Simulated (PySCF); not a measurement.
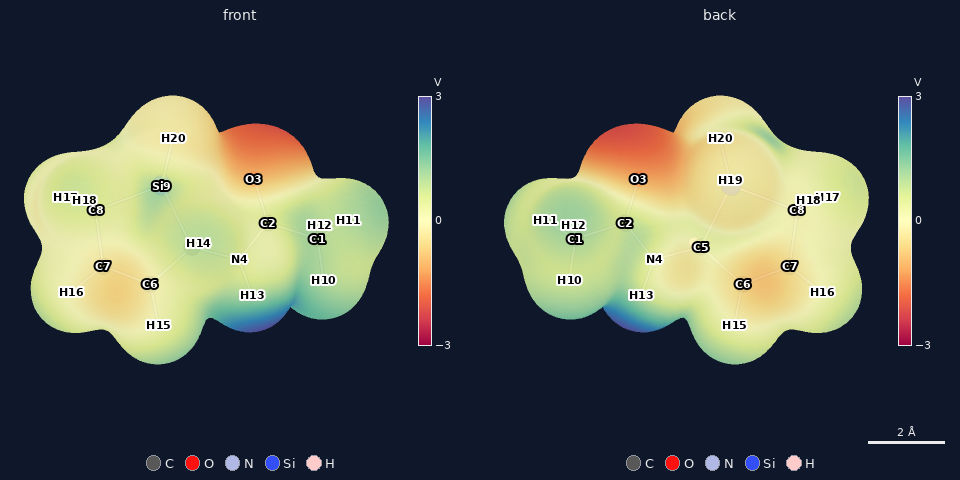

The picture shows: C6H11NOSi. The electrostatic potential painted on the density surface at 0.004 e/bohr³, seen from the front and from behind; the colour scale runs from red (negative) to blue (positive).

Geometry: PBE0-D3(BJ)/def2-SVP.

The calculation used PBE0/pcSseg-1, SCF density, gas phase, non-relativistic (PySCF).

Input

```
{"job": {"kind": "nmr", "xc": "PBE0", "basis": "pcSseg-1"}, "charge": 0, "multiplicity": 1}
C      2.854446    -0.164935     0.234349
C      1.494554     0.477121     0.193864
O      1.296603     1.530444    -0.400940
N      0.494705    -0.154437     0.843519
C     -0.823452     0.432298     0.904730
C     -1.952316    -0.555752     0.801027
C     -3.064629    -0.162663     0.160693
C     -3.092395     1.218420    -0.427915
Si    -1.219903     1.622455    -0.559848
H      2.865453    -1.141127     0.738020
H      3.549979     0.515439     0.746847
H      3.216223    -0.280307    -0.796794
H      0.693969    -0.998716     1.364766
H     -0.922899     1.013203     1.846790
H     -1.874653    -1.541712     1.275105
H     -3.932320    -0.827779     0.083648
H     -3.642693     1.257627    -1.381598
H     -3.602295     1.924955     0.253815
H     -0.786881     1.106197    -1.889364
H     -0.964884     3.074206    -0.351407
```

Run with:

```sh
OMP_NUM_THREADS=1 python probes_run.py task.json out
```

Describe the electrostatic potential map.

The most negative region (about −2.1 V) lies over O3, the most positive (about +2.8 V) over H13. O3 is a likely acceptor of a hydrogen bond.

How polar is the molecule by this calculation?

Its dipole moment is 3.58 D.

Time and hardware: the PBE0/pcSseg-1 NMR shielding run behind this (20 atoms in its input) needed 43 s of wall time on one thread of Intel Xeon 6975P-C, with a peak memory of 1 GiB. The host was shared with other jobs, which can slow a run.
